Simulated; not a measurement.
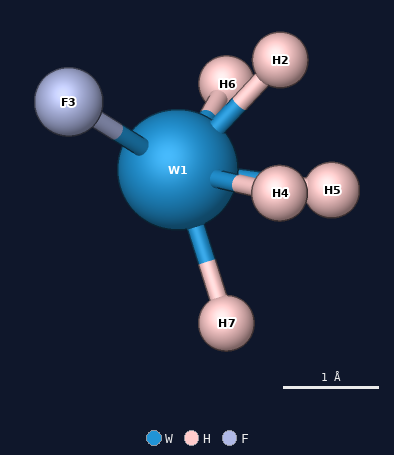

**Figure 1.** The structure as given in the input (ball-and-stick view, seen at a tilt; atoms are numbered from 1 in the order of the input). Sticks mark near contacts. Bond lengths as drawn: F–W 1.89 Å and H–W 1.64 to 1.69 Å.

Run report: WH$_{5}$F, molecular dynamics (part 1 of 2)

System: WH$_{5}$F.
Method: RKS PBE0-D4/def2-SVP.

It belongs to a series of runs on one base structure; here: dynamics from the start. Figures and captions count atoms from 1; the log counts them from 0 in places.

## Input file
```yaml
crystal:
  periodic: [false, false, false]
  atoms:
    - { symbol: W, position_ang: [0.37996, -0.302331, -0.303994] }
    - { symbol: H, position_ang: [-0.121617, 0.080315, 1.21109] }
    - { symbol: F, position_ang: [2.096678, 0.264328, 0.233993] }
    - { symbol: H, position_ang: [-0.124639, 1.212507, 0.076807] }
    - { symbol: H, position_ang: [-1.254231, -0.040419, -0.033987] }
    - { symbol: H, position_ang: [-0.408125, -1.610174, 0.42991] }
    - { symbol: H, position_ang: [-0.438026, 0.395773, -1.61382] }
basis:
  gaussian: { orbitals: def2-SVP }
hamiltonian:
  xc: pbe0
  dispersion: d4
md:
  timestep: 0.5
  n_steps: 166
  ensemble: nvt_langevin
  temperature: 2000.0
  initial_velocities: maxwell_boltzmann
  seed: 296333
  friction: 0.05
```

Launched with:
```bash
dft run input.yaml --threads 1 --pin off --max-ram 2048MiB --backend cpu --events-out ev --progress --plain --runs-dir out
```

## Log
```
Engine: dft, aarch64-unknown-linux-gnu
Functional definition: PBE0
  parameter a = 0.25
  parameter kappa = 0.804
  parameter beta = 0.06672455060314922
  exchange = (1 - a)*pbe_x(kappa = kappa, mu = beta*pi^2/3) + a*exact_x
  correlation = pbe_c(beta = beta)
769 factors; integrals over basis functions are off by at most 3.5e-4 eV
mean field evaluation 1: about -4614.3325 eV, gradient 3.6e1 eV
mean field evaluation 2: about -4607.8947 eV, gradient 7.0e1 eV
mean field evaluation 4: about -4616.8097 eV, gradient 2.2e0 eV
mean field evaluation 8: about -4616.8209 eV, gradient 2.9e-1 eV
mean field evaluation 16: about -4616.8212 eV, gradient 2.2e-5 eV
mean field -4616.82115573 eV, -169.6650480794 hartree, gradient 2.2e-5 eV, S^2 0.000000; 0 other end points of the search recorded, 0 dependent functions left out
the calculation of the forces begins
reference -4616.82119578 eV, -169.6650495510 hartree; 14, 14 occupied and 57, 57 virtual orbitals, 769 factors
md step     0: t =     0.00 fs  T =  1714.3 K  F+E_penalty+E_count = -4616.91322596 eV  E_kin = 1.551120 eV  (28 SCF iters)
these checks for a lower state are left out or cut short: starts, cluster_reference, orbital_swaps, neighbouring_geometries, increment
769 factors; integrals over basis functions are off by at most 3.2e-4 eV
mean field -4616.79314409 eV, -169.6640186704 hartree, gradient 2.0e-5 eV, S^2 0.000000; 0 other end points of the search recorded, 0 dependent functions left out
the calculation of the forces begins
reference -4616.79318417 eV, -169.6640201434 hartree; 14, 14 occupied and 57, 57 virtual orbitals, 769 factors
md step     1: t =     0.50 fs  T =  1526.5 K  F+E_penalty+E_count = -4616.88541914 eV  E_kin = 1.381189 eV  (31 SCF iters, 15 dispersion substeps)
[... from here on the SCF iterations and repeated set-up lines of each step are left out, up to the last step ...]
md step     2: t =     1.00 fs  T =  1558.1 K  F+E_penalty+E_count = -4616.80027602 eV  E_kin = 1.409766 eV  (30 SCF iters, 15 dispersion substeps)
md step     3: t =     1.50 fs  T =  1381.6 K  F+E_penalty+E_count = -4616.66488140 eV  E_kin = 1.250135 eV  (30 SCF iters, 15 dispersion substeps)
md step     4: t =     2.00 fs  T =  1117.3 K  F+E_penalty+E_count = -4616.51530536 eV  E_kin = 1.010918 eV  (30 SCF iters, 15 dispersion substeps)
md step     5: t =     2.50 fs  T =  1124.4 K  F+E_penalty+E_count = -4616.38230159 eV  E_kin = 1.017372 eV  (30 SCF iters, 15 dispersion substeps)
md step     6: t =     3.00 fs  T =  1039.8 K  F+E_penalty+E_count = -4616.29406522 eV  E_kin = 0.940870 eV  (27 SCF iters, 15 dispersion substeps)
md step     7: t =     3.50 fs  T =  1161.5 K  F+E_penalty+E_count = -4616.27228716 eV  E_kin = 1.050907 eV  (27 SCF iters, 15 dispersion substeps)
md step     8: t =     4.00 fs  T =  1097.0 K  F+E_penalty+E_count = -4616.29993233 eV  E_kin = 0.992550 eV  (31 SCF iters, 15 dispersion substeps)
md step     9: t =     4.50 fs  T =  1197.6 K  F+E_penalty+E_count = -4616.34145736 eV  E_kin = 1.083640 eV  (31 SCF iters, 15 dispersion substeps)
md step    10: t =     5.00 fs  T =  1126.5 K  F+E_penalty+E_count = -4616.38784948 eV  E_kin = 1.019238 eV  (32 SCF iters, 15 dispersion substeps)
md step    11: t =     5.50 fs  T =  1431.4 K  F+E_penalty+E_count = -4616.42394861 eV  E_kin = 1.295180 eV  (32 SCF iters, 15 dispersion substeps)
md step    12: t =     6.00 fs  T =  1769.5 K  F+E_penalty+E_count = -4616.41296872 eV  E_kin = 1.601081 eV  (32 SCF iters, 15 dispersion substeps)
md step    13: t =     6.50 fs  T =  1811.8 K  F+E_penalty+E_count = -4616.35410032 eV  E_kin = 1.639348 eV  (32 SCF iters, 15 dispersion substeps)
md step    14: t =     7.00 fs  T =  1761.6 K  F+E_penalty+E_count = -4616.25712900 eV  E_kin = 1.593942 eV  (32 SCF iters, 15 dispersion substeps)
md step    15: t =     7.50 fs  T =  1548.8 K  F+E_penalty+E_count = -4616.13817310 eV  E_kin = 1.401341 eV  (32 SCF iters, 15 dispersion substeps)
md step    16: t =     8.00 fs  T =  1597.9 K  F+E_penalty+E_count = -4616.00282869 eV  E_kin = 1.445850 eV  (32 SCF iters, 15 dispersion substeps)
md step    17: t =     8.50 fs  T =  1974.0 K  F+E_penalty+E_count = -4615.85940622 eV  E_kin = 1.786127 eV  (31 SCF iters, 15 dispersion substeps)
md step    18: t =     9.00 fs  T =  1794.0 K  F+E_penalty+E_count = -4615.72873545 eV  E_kin = 1.623214 eV  (29 SCF iters, 15 dispersion substeps)
md step    19: t =     9.50 fs  T =  1743.2 K  F+E_penalty+E_count = -4615.61187012 eV  E_kin = 1.577309 eV  (34 SCF iters, 15 dispersion substeps)
md step    20: t =    10.00 fs  T =  1992.1 K  F+E_penalty+E_count = -4615.50013466 eV  E_kin = 1.802481 eV  (33 SCF iters, 15 dispersion substeps)
md step    21: t =    10.50 fs  T =  2364.1 K  F+E_penalty+E_count = -4615.37661947 eV  E_kin = 2.139106 eV  (33 SCF iters, 15 dispersion substeps)
md step    22: t =    11.00 fs  T =  2082.0 K  F+E_penalty+E_count = -4615.24958716 eV  E_kin = 1.883805 eV  (33 SCF iters, 15 dispersion substeps)
md step    23: t =    11.50 fs  T =  1875.9 K  F+E_penalty+E_count = -4615.14527966 eV  E_kin = 1.697372 eV  (34 SCF iters, 15 dispersion substeps)
md step    24: t =    12.00 fs  T =  1635.0 K  F+E_penalty+E_count = -4615.06747671 eV  E_kin = 1.479392 eV  (33 SCF iters, 15 dispersion substeps)
md step    25: t =    12.50 fs  T =  1688.6 K  F+E_penalty+E_count = -4615.03108141 eV  E_kin = 1.527918 eV  (32 SCF iters, 15 dispersion substeps)
md step    26: t =    13.00 fs  T =  1779.2 K  F+E_penalty+E_count = -4615.02387451 eV  E_kin = 1.609866 eV  (32 SCF iters, 15 dispersion substeps)
md step    27: t =    13.50 fs  T =  1879.1 K  F+E_penalty+E_count = -4615.01985360 eV  E_kin = 1.700246 eV  (32 SCF iters, 15 dispersion substeps)
md step    28: t =    14.00 fs  T =  1856.9 K  F+E_penalty+E_count = -4615.00020135 eV  E_kin = 1.680145 eV  (34 SCF iters, 15 dispersion substeps)
md step    29: t =    14.50 fs  T =  1843.3 K  F+E_penalty+E_count = -4614.93676081 eV  E_kin = 1.667843 eV  (33 SCF iters, 15 dispersion substeps)
md step    30: t =    15.00 fs  T =  2055.2 K  F+E_penalty+E_count = -4614.88553331 eV  E_kin = 1.859611 eV  (33 SCF iters, 15 dispersion substeps)
md step    31: t =    15.50 fs  T =  1978.2 K  F+E_penalty+E_count = -4614.86566477 eV  E_kin = 1.789888 eV  (32 SCF iters, 15 dispersion substeps)
md step    32: t =    16.00 fs  T =  2016.5 K  F+E_penalty+E_count = -4614.85451017 eV  E_kin = 1.824585 eV  (31 SCF iters, 15 dispersion substeps)
md step    33: t =    16.50 fs  T =  2310.7 K  F+E_penalty+E_count = -4614.88442152 eV  E_kin = 2.090799 eV  (31 SCF iters, 17 dispersion substeps)
md step    34: t =    17.00 fs  T =  2323.3 K  F+E_penalty+E_count = -4614.91476699 eV  E_kin = 2.102137 eV  (33 SCF iters, 17 dispersion substeps)
md step    35: t =    17.50 fs  T =  2486.5 K  F+E_penalty+E_count = -4614.95219683 eV  E_kin = 2.249833 eV  (33 SCF iters, 17 dispersion substeps)
md step    36: t =    18.00 fs  T =  2668.2 K  F+E_penalty+E_count = -4615.04403648 eV  E_kin = 2.414256 eV  (30 SCF iters, 17 dispersion substeps)
md step    37: t =    18.50 fs  T =  2561.9 K  F+E_penalty+E_count = -4615.16806976 eV  E_kin = 2.318025 eV  (34 SCF iters, 17 dispersion substeps)
md step    38: t =    19.00 fs  T =  2660.4 K  F+E_penalty+E_count = -4615.30094599 eV  E_kin = 2.407176 eV  (33 SCF iters, 17 dispersion substeps)
md step    39: t =    19.50 fs  T =  2520.0 K  F+E_penalty+E_count = -4615.41878371 eV  E_kin = 2.280162 eV  (33 SCF iters, 17 dispersion substeps)
md step    40: t =    20.00 fs  T =  2274.5 K  F+E_penalty+E_count = -4615.51546996 eV  E_kin = 2.058010 eV  (34 SCF iters, 17 dispersion substeps)
md step    41: t =    20.50 fs  T =  2641.3 K  F+E_penalty+E_count = -4615.61578206 eV  E_kin = 2.389942 eV  (32 SCF iters, 17 dispersion substeps)
md step    42: t =    21.00 fs  T =  2415.9 K  F+E_penalty+E_count = -4615.71515379 eV  E_kin = 2.185913 eV  (32 SCF iters, 17 dispersion substeps)
md step    43: t =    21.50 fs  T =  2464.6 K  F+E_penalty+E_count = -4615.80510783 eV  E_kin = 2.230015 eV  (34 SCF iters, 17 dispersion substeps)
md step    44: t =    22.00 fs  T =  2403.5 K  F+E_penalty+E_count = -4615.86911038 eV  E_kin = 2.174737 eV  (33 SCF iters, 17 dispersion substeps)
md step    45: t =    22.50 fs  T =  2323.6 K  F+E_penalty+E_count = -4615.89102071 eV  E_kin = 2.102472 eV  (34 SCF iters, 17 dispersion substeps)
md step    46: t =    23.00 fs  T =  1969.4 K  F+E_penalty+E_count = -4615.87821443 eV  E_kin = 1.781944 eV  (32 SCF iters, 17 dispersion substeps)
md step    47: t =    23.50 fs  T =  1931.2 K  F+E_penalty+E_count = -4615.85512860 eV  E_kin = 1.747362 eV  (34 SCF iters, 17 dispersion substeps)
md step    48: t =    24.00 fs  T =  1890.9 K  F+E_penalty+E_count = -4615.80362018 eV  E_kin = 1.710940 eV  (33 SCF iters, 17 dispersion substeps)
md step    49: t =    24.50 fs  T =  1734.7 K  F+E_penalty+E_count = -4615.71368239 eV  E_kin = 1.569621 eV  (33 SCF iters, 17 dispersion substeps)
md step    50: t =    25.00 fs  T =  1406.1 K  F+E_penalty+E_count = -4615.61866659 eV  E_kin = 1.272282 eV  (33 SCF iters, 17 dispersion substeps)
md step    51: t =    25.50 fs  T =  1352.2 K  F+E_penalty+E_count = -4615.55422135 eV  E_kin = 1.223471 eV  (32 SCF iters, 17 dispersion substeps)
md step    52: t =    26.00 fs  T =  1406.6 K  F+E_penalty+E_count = -4615.54291579 eV  E_kin = 1.272759 eV  (31 SCF iters, 17 dispersion substeps)
md step    53: t =    26.50 fs  T =  1377.0 K  F+E_penalty+E_count = -4615.59675019 eV  E_kin = 1.245976 eV  (31 SCF iters, 17 dispersion substeps)
md step    54: t =    27.00 fs  T =  1527.5 K  F+E_penalty+E_count = -4615.69085683 eV  E_kin = 1.382077 eV  (32 SCF iters, 17 dispersion substeps)
md step    55: t =    27.50 fs  T =  1671.1 K  F+E_penalty+E_count = -4615.76857160 eV  E_kin = 1.512058 eV  (28 SCF iters, 17 dispersion substeps)
md step    56: t =    28.00 fs  T =  2012.7 K  F+E_penalty+E_count = -4615.85981601 eV  E_kin = 1.821138 eV  (33 SCF iters, 17 dispersion substeps)
md step    57: t =    28.50 fs  T =  2234.7 K  F+E_penalty+E_count = -4615.93430862 eV  E_kin = 2.022011 eV  (32 SCF iters, 17 dispersion substeps)
md step    58: t =    29.00 fs  T =  2230.0 K  F+E_penalty+E_count = -4615.97332365 eV  E_kin = 2.017747 eV  (32 SCF iters, 17 dispersion substeps)
md step    59: t =    29.50 fs  T =  2223.7 K  F+E_penalty+E_count = -4616.00757690 eV  E_kin = 2.012015 eV  (32 SCF iters, 17 dispersion substeps)
md step    60: t =    30.00 fs  T =  2261.0 K  F+E_penalty+E_count = -4616.02137659 eV  E_kin = 2.045809 eV  (32 SCF iters, 17 dispersion substeps)
md step    61: t =    30.50 fs  T =  2453.5 K  F+E_penalty+E_count = -4616.01262592 eV  E_kin = 2.219944 eV  (33 SCF iters, 17 dispersion substeps)
md step    62: t =    31.00 fs  T =  2321.9 K  F+E_penalty+E_count = -4615.98886954 eV  E_kin = 2.100871 eV  (34 SCF iters, 17 dispersion substeps)
md step    63: t =    31.50 fs  T =  1692.2 K  F+E_penalty+E_count = -4615.94676684 eV  E_kin = 1.531150 eV  (34 SCF iters, 17 dispersion substeps)
md step    64: t =    32.00 fs  T =  1653.0 K  F+E_penalty+E_count = -4615.90525767 eV  E_kin = 1.495696 eV  (33 SCF iters, 17 dispersion substeps)
md step    65: t =    32.50 fs  T =  1627.0 K  F+E_penalty+E_count = -4615.87287077 eV  E_kin = 1.472154 eV  (32 SCF iters, 19 dispersion substeps)
md step    66: t =    33.00 fs  T =  1496.9 K  F+E_penalty+E_count = -4615.85275409 eV  E_kin = 1.354418 eV  (32 SCF iters, 19 dispersion substeps)
md step    67: t =    33.50 fs  T =  1108.5 K  F+E_penalty+E_count = -4615.84385947 eV  E_kin = 1.002955 eV  (34 SCF iters, 19 dispersion substeps)
md step    68: t =    34.00 fs  T =   802.1 K  F+E_penalty+E_count = -4615.84703273 eV  E_kin = 0.725789 eV  (33 SCF iters, 19 dispersion substeps)
md step    69: t =    34.50 fs  T =  1020.5 K  F+E_penalty+E_count = -4615.86546089 eV  E_kin = 0.923389 eV  (35 SCF iters, 19 dispersion substeps)
md step    70: t =    35.00 fs  T =   971.4 K  F+E_penalty+E_count = -4615.89394708 eV  E_kin = 0.878954 eV  (35 SCF iters, 19 dispersion substeps)
md step    71: t =    35.50 fs  T =  1224.5 K  F+E_penalty+E_count = -4615.93714375 eV  E_kin = 1.107964 eV  (34 SCF iters, 19 dispersion substeps)
md step    72: t =    36.00 fs  T =  1525.4 K  F+E_penalty+E_count = -4615.98314962 eV  E_kin = 1.380167 eV  (32 SCF iters, 19 dispersion substeps)
md step    73: t =    36.50 fs  T =  1697.3 K  F+E_penalty+E_count = -4616.02242018 eV  E_kin = 1.535744 eV  (34 SCF iters, 19 dispersion substeps)
md step    74: t =    37.00 fs  T =  1613.1 K  F+E_penalty+E_count = -4616.04917313 eV  E_kin = 1.459607 eV  (35 SCF iters, 19 dispersion substeps)
md step    75: t =    37.50 fs  T =  1732.1 K  F+E_penalty+E_count = -4616.06453881 eV  E_kin = 1.567262 eV  (36 SCF iters, 19 dispersion substeps)
md step    76: t =    38.00 fs  T =  1942.5 K  F+E_penalty+E_count = -4616.09228340 eV  E_kin = 1.757648 eV  (36 SCF iters, 19 dispersion substeps)
md step    77: t =    38.50 fs  T =  2188.6 K  F+E_penalty+E_count = -4616.11841822 eV  E_kin = 1.980318 eV  (35 SCF iters, 19 dispersion substeps)
md step    78: t =    39.00 fs  T =  2205.6 K  F+E_penalty+E_count = -4616.10777966 eV  E_kin = 1.995661 eV  (33 SCF iters, 19 dispersion substeps)
md step    79: t =    39.50 fs  T =  2326.2 K  F+E_penalty+E_count = -4616.06495931 eV  E_kin = 2.104822 eV  (33 SCF iters, 19 dispersion substeps)
md step    80: t =    40.00 fs  T =  2388.5 K  F+E_penalty+E_count = -4615.99594160 eV  E_kin = 2.161147 eV  (32 SCF iters, 19 dispersion substeps)
md step    81: t =    40.50 fs  T =  2154.1 K  F+E_penalty+E_count = -4615.90205887 eV  E_kin = 1.949065 eV  (33 SCF iters, 19 dispersion substeps)
md step    82: t =    41.00 fs  T =  2079.8 K  F+E_penalty+E_count = -4615.80164194 eV  E_kin = 1.881883 eV  (31 SCF iters, 19 dispersion substeps)
md step    83: t =    41.50 fs  T =  1861.0 K  F+E_penalty+E_count = -4615.73153944 eV  E_kin = 1.683839 eV  (32 SCF iters, 19 dispersion substeps)
md step    84: t =    42.00 fs  T =  1821.1 K  F+E_penalty+E_count = -4615.69888670 eV  E_kin = 1.647784 eV  (33 SCF iters, 19 dispersion substeps)
md step    85: t =    42.50 fs  T =  1675.1 K  F+E_penalty+E_count = -4615.67818965 eV  E_kin = 1.515669 eV  (32 SCF iters, 19 dispersion substeps)
md step    86: t =    43.00 fs  T =  1647.9 K  F+E_penalty+E_count = -4615.67022234 eV  E_kin = 1.491049 eV  (32 SCF iters, 19 dispersion substeps)
md step    87: t =    43.50 fs  T =  1683.6 K  F+E_penalty+E_count = -4615.69787116 eV  E_kin = 1.523347 eV  (31 SCF iters, 19 dispersion substeps)
md step    88: t =    44.00 fs  T =  1815.9 K  F+E_penalty+E_count = -4615.74986947 eV  E_kin = 1.643094 eV  (32 SCF iters, 19 dispersion substeps)
md step    89: t =    44.50 fs  T =  1734.8 K  F+E_penalty+E_count = -4615.76655277 eV  E_kin = 1.569679 eV  (32 SCF iters, 19 dispersion substeps)
md step    90: t =    45.00 fs  T =  1697.9 K  F+E_penalty+E_count = -4615.71101334 eV  E_kin = 1.536253 eV  (32 SCF iters, 19 dispersion substeps)
md step    91: t =    45.50 fs  T =  1637.6 K  F+E_penalty+E_count = -4615.59318914 eV  E_kin = 1.481711 eV  (33 SCF iters, 19 dispersion substeps)
md step    92: t =    46.00 fs  T =  1655.2 K  F+E_penalty+E_count = -4615.44468299 eV  E_kin = 1.497663 eV  (30 SCF iters, 19 dispersion substeps)
md step    93: t =    46.50 fs  T =  1582.5 K  F+E_penalty+E_count = -4615.31074615 eV  E_kin = 1.431902 eV  (33 SCF iters, 19 dispersion substeps)
md step    94: t =    47.00 fs  T =  1777.9 K  F+E_penalty+E_count = -4615.24397039 eV  E_kin = 1.608684 eV  (34 SCF iters, 19 dispersion substeps)
md step    95: t =    47.50 fs  T =  1901.2 K  F+E_penalty+E_count = -4615.23177668 eV  E_kin = 1.720209 eV  (33 SCF iters, 19 dispersion substeps)
md step    96: t =    48.00 fs  T =  2147.8 K  F+E_penalty+E_count = -4615.23636899 eV  E_kin = 1.943365 eV  (33 SCF iters, 19 dispersion substeps)
md step    97: t =    48.50 fs  T =  2017.2 K  F+E_penalty+E_count = -4615.22501925 eV  E_kin = 1.825217 eV  (33 SCF iters, 17 dispersion substeps)
md step    98: t =    49.00 fs  T =  1771.5 K  F+E_penalty+E_count = -4615.18568277 eV  E_kin = 1.602873 eV  (33 SCF iters, 17 dispersion substeps)
md step    99: t =    49.50 fs  T =  1508.3 K  F+E_penalty+E_count = -4615.11552363 eV  E_kin = 1.364761 eV  (33 SCF iters, 17 dispersion substeps)
md step   100: t =    50.00 fs  T =  1360.2 K  F+E_penalty+E_count = -4615.03600652 eV  E_kin = 1.230743 eV  (33 SCF iters, 17 dispersion substeps)
md step   101: t =    50.50 fs  T =  1327.7 K  F+E_penalty+E_count = -4614.96909628 eV  E_kin = 1.201374 eV  (34 SCF iters, 17 dispersion substeps)
md step   102: t =    51.00 fs  T =  1377.7 K  F+E_penalty+E_count = -4614.92746414 eV  E_kin = 1.246616 eV  (34 SCF iters, 17 dispersion substeps)
md step   103: t =    51.50 fs  T =  1319.4 K  F+E_penalty+E_count = -4614.91795608 eV  E_kin = 1.193854 eV  (34 SCF iters, 17 dispersion substeps)
md step   104: t =    52.00 fs  T =  1179.3 K  F+E_penalty+E_count = -4614.91922482 eV  E_kin = 1.067060 eV  (34 SCF iters, 17 dispersion substeps)
md step   105: t =    52.50 fs  T =  1613.0 K  F+E_penalty+E_count = -4614.92455407 eV  E_kin = 1.459491 eV  (35 SCF iters, 17 dispersion substeps)
md step   106: t =    53.00 fs  T =  1637.7 K  F+E_penalty+E_count = -4614.91667936 eV  E_kin = 1.481812 eV  (33 SCF iters, 17 dispersion substeps)
md step   107: t =    53.50 fs  T =  1517.3 K  F+E_penalty+E_count = -4614.89288779 eV  E_kin = 1.372921 eV  (34 SCF iters, 17 dispersion substeps)
md step   108: t =    54.00 fs  T =  1872.9 K  F+E_penalty+E_count = -4614.87099820 eV  E_kin = 1.694651 eV  (34 SCF iters, 17 dispersion substeps)
md step   109: t =    54.50 fs  T =  1879.6 K  F+E_penalty+E_count = -4614.85221110 eV  E_kin = 1.700731 eV  (33 SCF iters, 17 dispersion substeps)
md step   110: t =    55.00 fs  T =  1872.7 K  F+E_penalty+E_count = -4614.84053522 eV  E_kin = 1.694438 eV  (30 SCF iters, 17 dispersion substeps)
md step   111: t =    55.50 fs  T =  1703.5 K  F+E_penalty+E_count = -4614.83833325 eV  E_kin = 1.541339 eV  (30 SCF iters, 17 dispersion substeps)
md step   112: t =    56.00 fs  T =  1467.4 K  F+E_penalty+E_count = -4614.87487708 eV  E_kin = 1.327736 eV  (32 SCF iters, 17 dispersion substeps)
md step   113: t =    56.50 fs  T =  1516.4 K  F+E_penalty+E_count = -4614.95933251 eV  E_kin = 1.372039 eV  (33 SCF iters, 17 dispersion substeps)
md step   114: t =    57.00 fs  T =  1632.1 K  F+E_penalty+E_count = -4615.05262383 eV  E_kin = 1.476734 eV  (34 SCF iters, 17 dispersion substeps)
md step   115: t =    57.50 fs  T =  1549.4 K  F+E_penalty+E_count = -4615.14897663 eV  E_kin = 1.401948 eV  (34 SCF iters, 17 dispersion substeps)
md step   116: t =    58.00 fs  T =  1452.9 K  F+E_penalty+E_count = -4615.23838720 eV  E_kin = 1.314583 eV  (33 SCF iters, 17 dispersion substeps)
md step   117: t =    58.50 fs  T =  1695.6 K  F+E_penalty+E_count = -4615.31146890 eV  E_kin = 1.534203 eV  (33 SCF iters, 17 dispersion substeps)
md step   118: t =    59.00 fs  T =  1839.7 K  F+E_penalty+E_count = -4615.37681810 eV  E_kin = 1.664641 eV  (34 SCF iters, 17 dispersion substeps)
md step   119: t =    59.50 fs  T =  1879.8 K  F+E_penalty+E_count = -4615.43989287 eV  E_kin = 1.700878 eV  (34 SCF iters, 17 dispersion substeps)
md step   120: t =    60.00 fs  T =  1991.8 K  F+E_penalty+E_count = -4615.49919067 eV  E_kin = 1.802241 eV  (33 SCF iters, 17 dispersion substeps)
md step   121: t =    60.50 fs  T =  2397.7 K  F+E_penalty+E_count = -4615.57372718 eV  E_kin = 2.169482 eV  (32 SCF iters, 17 dispersion substeps)
md step   122: t =    61.00 fs  T =  2430.8 K  F+E_penalty+E_count = -4615.66778275 eV  E_kin = 2.199462 eV  (33 SCF iters, 17 dispersion substeps)
md step   123: t =    61.50 fs  T =  2538.3 K  F+E_penalty+E_count = -4615.76944101 eV  E_kin = 2.296734 eV  (33 SCF iters, 17 dispersion substeps)
md step   124: t =    62.00 fs  T =  2596.2 K  F+E_penalty+E_count = -4615.87122443 eV  E_kin = 2.349060 eV  (33 SCF iters, 17 dispersion substeps)
md step   125: t =    62.50 fs  T =  2266.2 K  F+E_penalty+E_count = -4615.96758790 eV  E_kin = 2.050489 eV  (33 SCF iters, 19 dispersion substeps)
```

Run time: the PBE0-D4/def2-SVP dynamics run behind this (7 atoms in its input) took 7.5 min of wall time on one thread of Arm Neoverse V1, with a peak memory of 0.14 GiB. The host was shared, so the time is rough. The program was a development build.
